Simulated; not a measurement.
# Simulated STM of 2H-VSSe, 2 layers, AA, part 2 of 4

What would an STM show on 2H-VSSe, 2 layers, AA at several biases?

Plane-wave DFT, LDA, built-in PAW (the session's first sound run).

So far. Step 2 (Relaxation): The lattice constant a goes from 3.250 to 3.168 Å.

**3. Band densities for the images**

This step: plane-wave DFT, LDA, built-in PAW; Tersoff-Hamann images.

In the Tersoff-Hamann model the current follows the density of the states between the Fermi level and the bias, at the tip's place. That density is a faint tail, so the mesh is dense, empty bands are added and converged tightly, and narrow windows give the spectrum.

The cell differs from the one that the last finished run ended in (c 50.582 → 26.452 Å).

Input file input.yaml:

```yaml
crystal:
  lattice:
    - [3.1679913009, 0.0, 0.0]
    - [-1.5839956504, 2.7435609455, 0.0]
    - [0.0, 0.0, 26.4522789158]
  atoms:
    - { symbol: Se, position: [0.3333333333, 0.6666666667, 0.3213333727] }
    - { symbol: V, position: [0.0, 0.0, 0.3834903476], spin: 0.24 }
    - { symbol: S, position: [0.3333333333, 0.6666666667, 0.4357634579], spin: 0.01 }
    - { symbol: Se, position: [0.3333333333, 0.6666666667, 0.564225442] }
    - { symbol: V, position: [0.0, 0.0, 0.6259706149], spin: -0.27 }
    - { symbol: S, position: [0.3333333333, 0.6666666667, 0.6786666273], spin: -0.01 }
magnetization:
  spin_polarized: true
kpoints:
  mp_grid: { grid: [24, 24, 1] }
hamiltonian:
  xc: lda
scf:
  occupations: { method: fermi_dirac, width: 0.05 }
  convergence: { dr2_threshold: 1.0e-09 }
  n_extra_bands: 13
efield:
  axis: 3
  dipole_correction: true
  ramp_position: 0.97
  ramp_width: 0.06
output:
  band_densities:
    - { e_range: [-0.8, 0] }
    - { e_range: [-2.0, 0] }
    - { e_range: [-3.0, 0] }
    - { e_range: [0, 0.8] }
    - { e_range: [0, 2.0] }
    - { e_range: [0, 3.0] }
    - { e_range: [-3.0, -2.8] }
    - { e_range: [-2.8, -2.6] }
    - { e_range: [-2.6, -2.4] }
    - { e_range: [-2.4, -2.2] }
    - { e_range: [-2.2, -2.0] }
    - { e_range: [-2.0, -1.8] }
    - { e_range: [-1.8, -1.6] }
    - { e_range: [-1.6, -1.4] }
    - { e_range: [-1.4, -1.2] }
    - { e_range: [-1.2, -1.0] }
    - { e_range: [-1.0, -0.8] }
    - { e_range: [-0.8, -0.6] }
    - { e_range: [-0.6, -0.4] }
    - { e_range: [-0.4, -0.2] }
    - { e_range: [-0.2, 0.0] }
    - { e_range: [0.0, 0.2] }
    - { e_range: [0.2, 0.4] }
    - { e_range: [0.4, 0.6] }
    - { e_range: [0.6, 0.8] }
    - { e_range: [0.8, 1.0] }
    - { e_range: [1.0, 1.2] }
    - { e_range: [1.2, 1.4] }
    - { e_range: [1.4, 1.6] }
    - { e_range: [1.6, 1.8] }
    - { e_range: [1.8, 2.0] }
    - { e_range: [2.0, 2.2] }
    - { e_range: [2.2, 2.4] }
    - { e_range: [2.4, 2.6] }
    - { e_range: [2.6, 2.8] }
    - { e_range: [2.8, 3.0] }
  band_residual_tolerance: 0.0001
  dos: { projected: true, e_range: [-5, 4] }
  write_potential: true
  write_density: true
  volumetric_format: npy
```

Command:

```console
> dft run input.yaml --threads 4 --pin off --max-ram 6144MiB --backend cpu --events-out ev --progress --plain --runs-dir out
```

Numbers of over 12 decimals in the logs are rounded to 6 here.

The program printed:

```text
[...]
Crystal: 6 atoms, lattice volume = 229.912 Å³
Basis set: ecut = 420 eV, 4469 PW (Γ)
Bands: 48, of which v1, the nominal top of the filled ones, is band 35 counted from 1 (34 counted from 0)
Symmetry: 6 space group operations
k-points: 61 of 576 (time reversal used)
[...]
Starting moments: Σ|m| = 0.53 μB on 4 of 6 sites
[...]
SCF iter   1: F=—  HF=-18231.690833 eV  |F-HF|=—  |Δ(HF+E_count)|=         —  Δρ=2.05e-2 (↑2.01e-2 ↓2.05e-2)  dr2=4.71e0  dr2_m=6.04e-2  M=-0.006 μB ∫|m|=0.109 μB  β_m=0.33  ethr=3.10e-3  p=0.000 e·Å  D=6.79e-9 V/Å  ΔV_dip=-0.00 eV  dr2_dipole=1.32e-1  V_vac-E_F(+/−)=6.91/6.91 eV  ⟨swp⟩=10.9  Hψ=30185  notcnv=0  defer=35
[...]
efield: sawtooth ramp at fractional position 0.9700 (set: `efield.ramp_position`, or a place that a band, a saddle search or an elastic batch's reference lends), width 0.0600; the density the first Hamiltonian is built on has a dipole p = 0.000 e·Å; the dipole correction subtracts the counter field D = 6.79e-9 V/Å, which shifts the + side's vacuum level by -0.00 eV against the − side's; the planar-averaged density in the ramp window peaks in size at 5.8e-7 e/Å³
[...]
SCF iter   2: F=—  HF=-18230.920074 eV  |F-HF|=—  |Δ(HF+E_count)|=   7.71e-1  Δρ=1.16e-2 (↑1.13e-2 ↓1.16e-2)  dr2=1.33e0  dr2_m=2.32e-2  M=-0.008 μB ∫|m|=0.129 μB  β_m=0.41  ethr=3.10e-3  p=-0.012 e·Å  D=-9.26e-3 V/Å  ΔV_dip=0.24 eV  dr2_dipole=1.14e-1  V_vac-E_F(+/−)=6.35/6.10 eV  ⟨swp⟩=2.1  Hψ=9270  notcnv=0  defer=488
density mixer auto → msr1: a metal under ldos (density of states about μ 1.10 of a free-electron gas's, 18 screened modes)
SCF iter   3: F=—  HF=-18231.255402 eV  |F-HF|=—  |Δ(HF+E_count)|=   3.35e-1  Δρ=4.26e-3 (↑4.17e-3 ↓4.26e-3)  dr2=1.59e-1  dr2_m=1.99e-3  M=-0.010 μB ∫|m|=0.153 μB  β_m=0.59  ethr=1.91e-3  p=-0.007 e·Å  D=-5.44e-3 V/Å  ΔV_dip=0.14 eV  dr2_dipole=7.42e-3  V_vac-E_F(+/−)=5.88/5.74 eV  ⟨swp⟩=2.0  Hψ=8447  notcnv=0  defer=488
[...]
SCF iter  32: F=-18231.396344 eV  HF=-18231.396344 eV  |F-HF|=2.91e-11  |Δ(HF+E_count)|=  5.46e-11  Δρ=1.69e-8 (↑1.36e-8 ↓1.69e-8)  dr2=5.37e-12  dr2_m=3.54e-14  M=-0.132 μB ∫|m|=0.493 μB  ethr=1.00e-12  p=-0.010 e·Å  D=-8.22e-3 V/Å  ΔV_dip=0.22 eV  dr2_dipole=1.18e-12  V_vac-E_F(+/−)=5.96/5.74 eV  ⟨swp⟩=1.5  Hψ=12989  notcnv=0
SCF 1 converged in 32 iterations: F = -18231.396344 eV  dr2 = 5.37e-12
[...]
at 7 of the mixer's solves, the last at iteration 22, it left a direction of its history that read negative out of its fit and stepped the other way along it
[...]
SCF converged after 32 iterations
an eigenvalue changed by more than its tolerance at an iteration that met the thresholds in force, so the SCF went on 1 time: the last check found none over its tolerance
Magnetization: -0.1322 μB (34.9339 up, 35.0661 down)
Absolute magnetization: 0.4925 μB (∫|ρ↑−ρ↓|, with the PAW one-centre terms)
[...]
Per-site moments (μB) at R_I (Å): [(-0.00184493, 1.014512), (0.121280, 0.945819), (0.0045869, 0.945819), (0.00379763, 1.011514), (-0.219965, 0.948609), (-0.00800113, 0.948609)]
Free energy (F): -18231.396344 eV
[...]
Internal energy: -18231.343933 eV  (E = F + TS)
E sigma→0 (E₀):  -18231.370139 eV
Entropy (-TS):   -0.052412 eV (-8.735 meV/atom)
Fermi energy:    1.538580 eV
Dipole field:    D = -0.008215 V/Å  (p = -0.010437 e·Å, saw-weighted, corrected)
Work function:   Φ+ = 5.9567 eV   Φ− = 5.7394 eV
Levels:          The Fermi level and band energies are counted from a zero that moves with the ramp; work functions are not
[...]
--- Band table (eV; the first three rows and the last of 122) ---
  k-point 0 ↑: bands = [... 31 lower, 0.9347, 0.9984, 0.9984, 1.9929, 2.3561, 4.4588, 4.4588, 4.5549, ... 9 higher]
  k-point 1 ↑: bands = [... 31 lower, 0.9096, 0.9680, 0.9763, 1.9926, 2.3391, 4.3864, 4.4780, 4.4882, ... 9 higher]
  k-point 2 ↑: bands = [... 31 lower, 0.8292, 0.8857, 0.9295, 1.9820, 2.2823, 4.1857, 4.2779, 4.4001, ... 9 higher]
  k-point 60 ↓: bands = [... 31 lower, -1.5866, -0.1433, 0.3868, 1.7980, 1.9504, 2.7814, 2.9573, 3.8944, ... 9 higher]
--- Band densities, each state counted as filled ---
  window                                       electrons  max residual (eV)  cut levels
  e_range: [-0.8, 0]                 1.454861 + 1.590278             2.0e-6           0
  e_range: [-2, 0]                   4.779514 + 4.946181             2.0e-6           0
  e_range: [-3, 0]                   7.253472 + 7.378472             2.0e-6           0
  e_range: [0, 0.8]                  1.081597 + 0.925347             1.0e-5           0
  e_range: [0, 2]                    3.335069 + 3.366319             4.9e-5           0
  e_range: [0, 3]                    6.472222 + 6.361111             4.9e-5           0
  e_range: [-3, -2.8]                0.385417 + 0.427083             1.7e-6           0
  e_range: [-2.8, -2.6]              0.552083 + 0.458333             1.8e-6           0
  e_range: [-2.6, -2.4]              0.567708 + 0.614583             1.5e-6           0
  e_range: [-2.4, -2.2]              0.527778 + 0.543403             1.7e-6           0
  e_range: [-2.2, -2]                0.440972 + 0.388889             1.9e-6           0
  e_range: [-2, -1.8]                0.399306 + 0.430556             1.4e-6           0
  e_range: [-1.8, -1.6]              0.498264 + 0.498264             1.1e-6           0
  e_range: [-1.6, -1.4]              0.552083 + 0.531250             1.6e-6           0
  e_range: [-1.4, -1.2]              0.418403 + 0.418403             1.3e-6           0
  e_range: [-1.2, -1]                0.623264 + 0.685764             9.3e-7           0
  e_range: [-1, -0.8]                0.833333 + 0.791667             1.3e-6           0
  e_range: [-0.8, -0.6]              0.451389 + 0.430556             1.0e-6           0
  e_range: [-0.6, -0.4]              0.107639 + 0.133681             1.1e-6           0
  e_range: [-0.4, -0.2]              0.250000 + 0.348958             1.6e-6           0
  e_range: [-0.2, 0]                 0.645833 + 0.677083             2.0e-6           0
  e_range: [0, 0.2]                  0.572917 + 0.531250             7.2e-6           0
  e_range: [0.2, 0.4]                0.305556 + 0.265625             6.8e-6           0
  e_range: [0.4, 0.6]                0.140625 + 0.065972             7.4e-6           0
  e_range: [0.6, 0.8]                0.062500 + 0.062500             1.0e-5           0
  e_range: [0.8, 1]                  0.001736 + 0.001736             1.4e-5           0
  e_range: [1, 1.2]                  0.000000 + 0.000000                  -           0
  e_range: [1.2, 1.4]                0.034722 + 0.065972             2.9e-5           0
  e_range: [1.4, 1.6]                0.201389 + 0.362847             3.2e-5           0
  e_range: [1.6, 1.8]                0.765625 + 1.015625             4.9e-5           0
  e_range: [1.8, 2]                  1.250000 + 0.994792             4.9e-5           0
  e_range: [2, 2.2]                  0.807292 + 0.651042             2.9e-5           0
  e_range: [2.2, 2.4]                0.388889 + 0.430556             3.2e-5           0
  e_range: [2.4, 2.6]                0.576389 + 0.670139             2.2e-5           0
  e_range: [2.6, 2.8]                0.847222 + 0.715278             1.3e-5           0
  e_range: [2.8, 3]                  0.517361 + 0.527778             1.0e-5           0
```

Elapsed: 1.9 min, on 4 threads of Intel Xeon Platinum 8259CL at 2.50GHz (Skylake/Cascade Lake), shared host; peak memory 1.7 GiB; 7.1 min of CPU time.

This step gave:

```yaml
energy_at_zero_smearing: -18231.3701 eV
total_moment: -0.1322 μB
site_moments: -0.001845, 0.1213, 0.004587, 0.003798, -0.2200, -0.008001 μB
work_function_upper_face: 5.957 eV
work_function_lower_face: 5.739 eV
dipole_along_the_normal: -0.01044 e·Å
decay_constant_at_minus_0p8_v: 1.427 Å⁻¹
decay_constant_at_minus_2_v: 1.492 Å⁻¹
decay_constant_at_minus_3_v: 1.501 Å⁻¹
decay_constant_at_plus_0p8_v: 1.224 Å⁻¹
decay_constant_at_plus_2_v: 1.224 Å⁻¹
decay_constant_at_plus_3_v: 1.100 Å⁻¹
step_between_the_vacuum_levels: 0.2173 eV
```

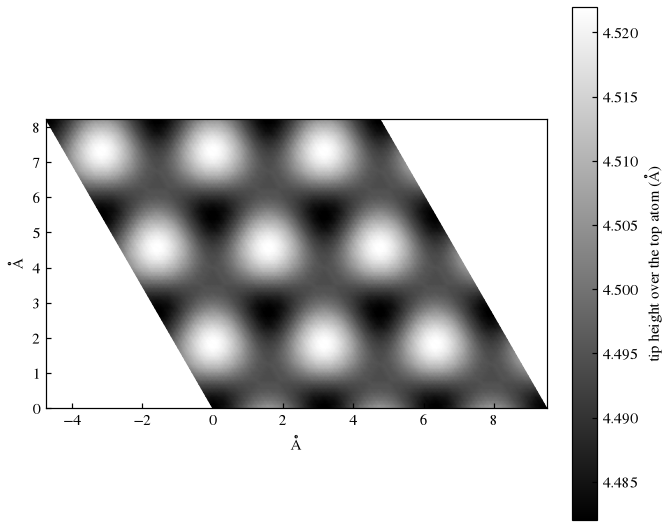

Tip height over the top atom over a1 and a2. Constant current at the density 2.265e-06 e/Å^3, sample bias +0.8 V, tip polarisation 0.4 along the up spin. The cell is repeated, with its origin at the lower left corner.

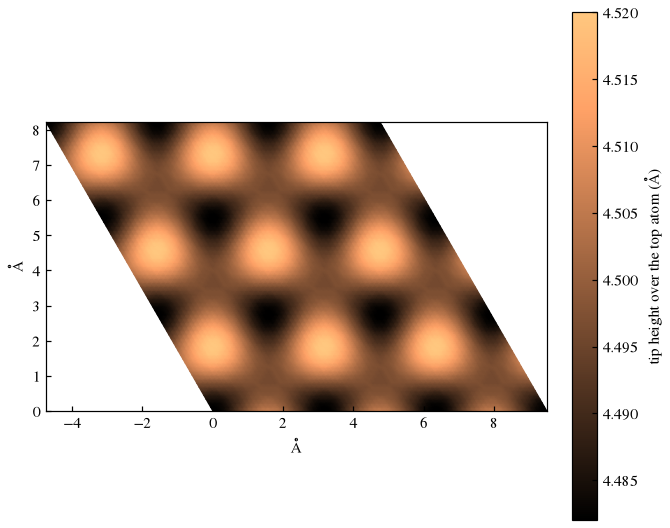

Tip height over the top atom over a1 and a2. Constant current at the density 3.419e-06 e/Å^3, sample bias +2 V. The cell is repeated, with its origin at the lower left corner.

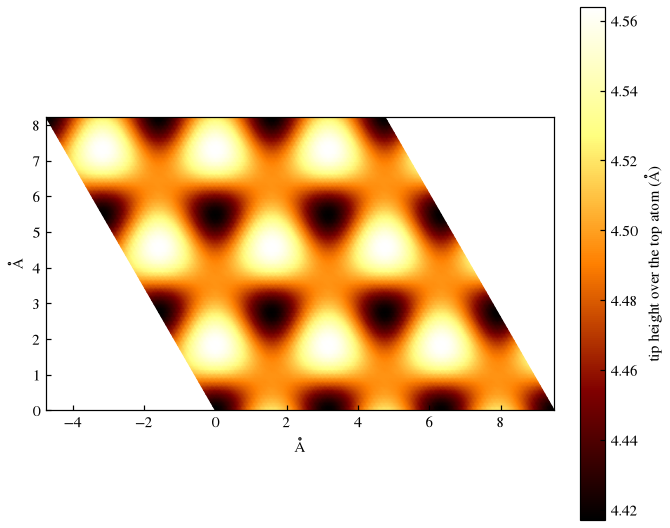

Tip height over the top atom over a1 and a2. Constant current at the density 4.702e-07 e/Å^3, sample bias -0.8 V, tip polarisation 0.4 along the up spin. The cell is repeated, with its origin at the lower left corner.

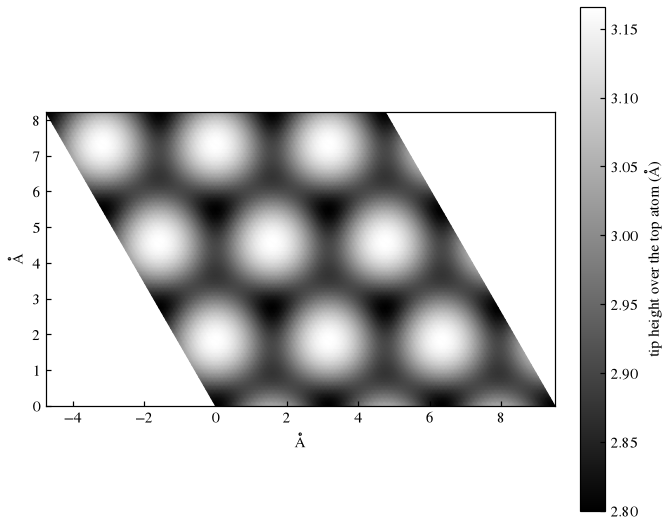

Tip height over the top atom over a1 and a2. Constant current at the density 1.386e-04 e/Å^3, sample bias -3 V, tip polarisation 0.4 along the up spin. The cell is repeated, with its origin at the lower left corner.

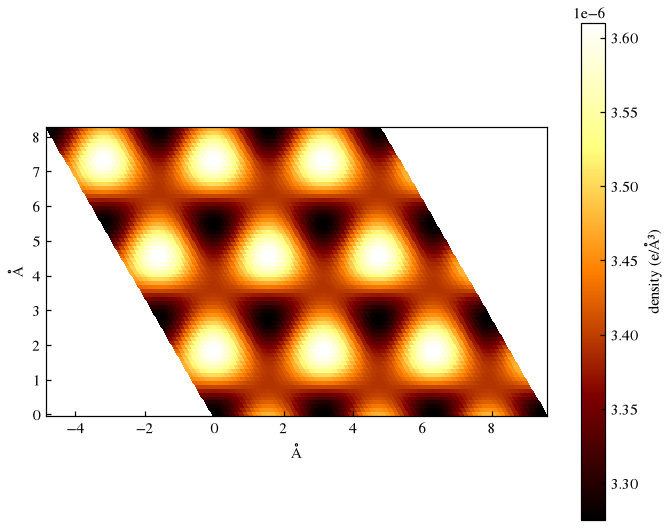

Density over a1 and a2. Constant height 4.5 Å over the top atom, sample bias +2 V, tip polarisation 0.4 along the up spin. The cell is repeated, with its origin at the lower left corner.

The local density of states 4 A over the top atom by energy, zero at the Fermi level; values in e/(Å³ eV):

| energy (eV) | mean over the cell | over S (atom 6) | over V (atom 5) |
| --- | --- | --- | --- |
| -2.90 | 6.8e-7 | 7.6e-7 | 7.6e-7 |
| -2.50 | 1.8e-6 | 2.0e-6 | 1.8e-6 |
| -2.10 | 1.6e-6 | 1.7e-6 | 1.5e-6 |
| -1.50 | 4.0e-6 | 5.8e-6 | 2.9e-6 |
| -1.10 | 2.7e-6 | 4.8e-6 | 1.4e-6 |
| -0.70 | 3.5e-6 | 4.2e-6 | 3.1e-6 |
| -0.30 | 2.1e-6 | 3.0e-6 | 1.1e-6 |
| -0.10 | 3.6e-6 | 5.0e-6 | 2.4e-6 |
| 0.30 | 1.9e-5 | 2.0e-5 | 1.8e-5 |
| 0.70 | 3.3e-6 | 3.5e-6 | 3.2e-6 |
| 1.10 | 0 | 0 | 0 |
| 1.50 | 1.7e-6 | 1.9e-6 | 1.5e-6 |
| 2.10 | 4.9e-6 | 5.5e-6 | 4.4e-6 |
| 2.50 | 9.8e-5 | 9.6e-5 | 9.7e-5 |
| 2.90 | 2.8e-5 | 2.7e-5 | 2.7e-5 |

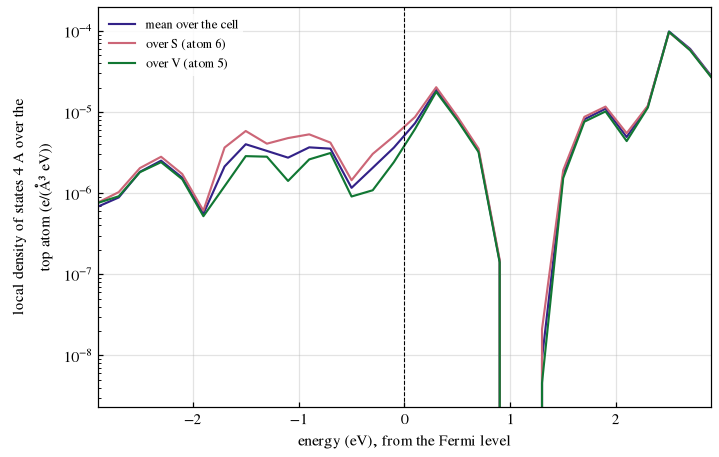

Local density of states 4 A over the top atom, plotted against energy.

Spin polarisation of the vacuum states at 4 A against energy, zero at the Fermi level:

| energy (eV) | mean over the cell | over S (atom 6) | over V (atom 5) |
| --- | --- | --- | --- |
| -2.90 | -0.214 | -0.226 | -0.181 |
| -2.30 | 0.0375 | 0.0360 | 0.0422 |
| -1.70 | 0.00462 | -0.0230 | 0.0557 |
| -0.90 | -0.0158 | 0.00932 | -0.0479 |
| -0.30 | -0.411 | -0.397 | -0.477 |
| -0.10 | -0.168 | -0.145 | -0.246 |
| 0.30 | -0.317 | -0.299 | -0.334 |
| 0.90 | 0.686 | 0.685 | 0.687 |
| 1.70 | -0.471 | -0.452 | -0.476 |
| 2.30 | -0.876 | -0.836 | -0.915 |
| 2.90 | 0.234 | 0.227 | 0.228 |

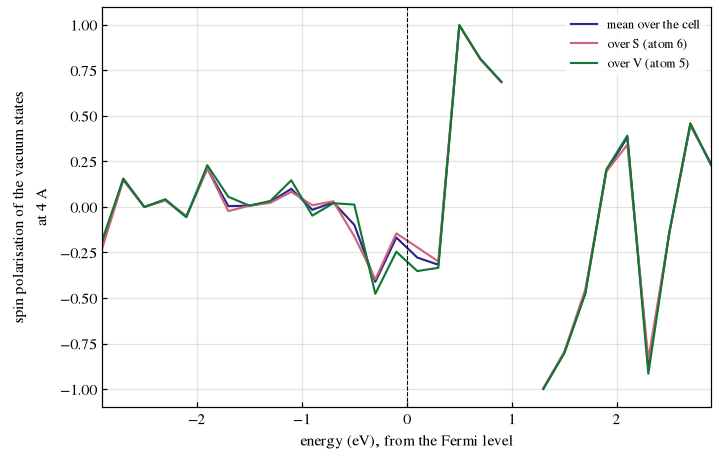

Spin polarisation of the vacuum states at 4 A, plotted against energy.

States from -2 to 0 eV. The planar mean of the window's density by height over the top atom:

| height over the top atom (Å) | planar mean of the window's density (e/Å³) |
| --- | --- |
| 1.50 | 0.00956 |
| 1.75 | 0.00462 |
| 2.00 | 0.00220 |
| 2.25 | 0.00104 |
| 2.50 | 4.9e-4 |
| 2.75 | 2.3e-4 |
| 3.00 | 1.1e-4 |
| 3.25 | 5.1e-5 |
| 3.50 | 2.4e-5 |
| 3.75 | 1.1e-5 |
| 4.00 | 5.4e-6 |
| 4.25 | 2.5e-6 |
| 4.50 | 1.2e-6 |
| 4.75 | 5.8e-7 |
| 5.00 | 2.8e-7 |
| 5.25 | 1.3e-7 |
| 5.50 | 6.4e-8 |
| 5.75 | 3.1e-8 |
| 6.00 | 1.5e-8 |
| 6.25 | 7.3e-9 |
| 6.50 | 3.5e-9 |
| 6.75 | 1.7e-9 |

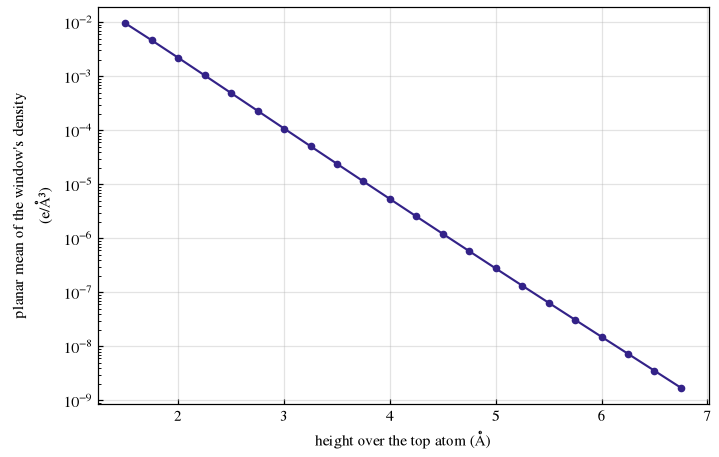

Planar mean of the window's density against height over the top atom.

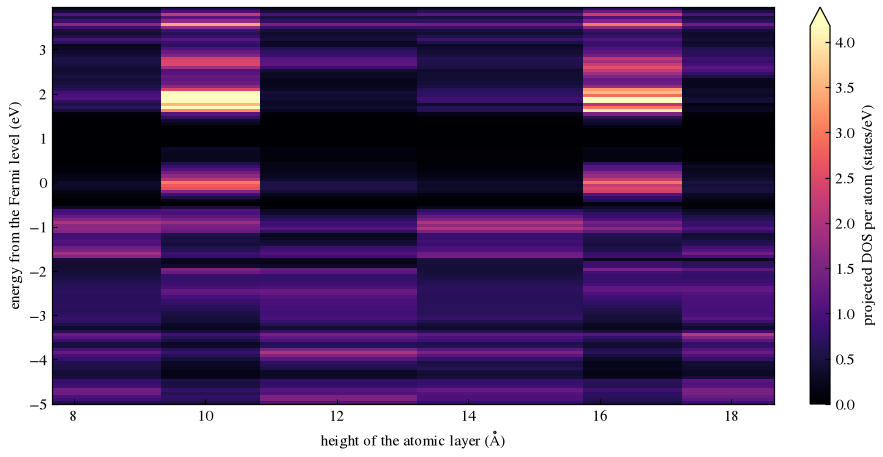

Projected DOS per atom over height of the atomic layer and energy from the Fermi level. Layers: Se V S Se V S from below.

Site moment by atom:

| atom | site moment (μB) |
| --- | --- |
| Se1 | -0.002 |
| V2 | 0.121 |
| S3 | 0.005 |
| Se4 | 0.004 |
| V5 | -0.220 |
| S6 | -0.008 |

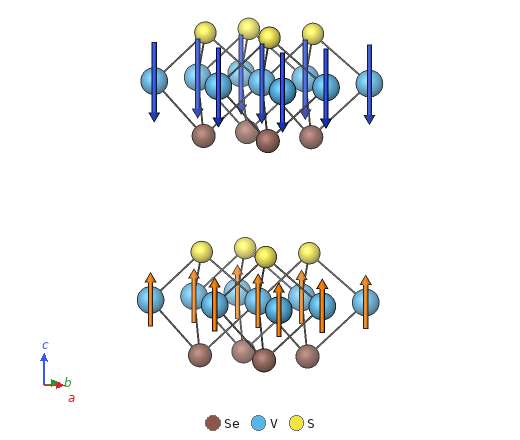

Site moment as arrows, the longest 0.220 μB. Up and down stand for the sign. Arrows give size and sign along the axis of quantisation, drawn up and down the page. The two directions have two colours. Bonds to atoms that aren't drawn are left out. 2×2×1 cells are drawn. Some periodic images of atoms are drawn too.

(Part 2 of 4 ends here.)

[Logs are printed without paths, hosts, clocks, repeated set-up lines and the standing remarks that a program may print on its own settings, such as how far it seeks lower states.]

[Hosts, paths, dates, database ids (printed as entryN), source tags and the programs' standing remarks are cut or masked in the printed files.]
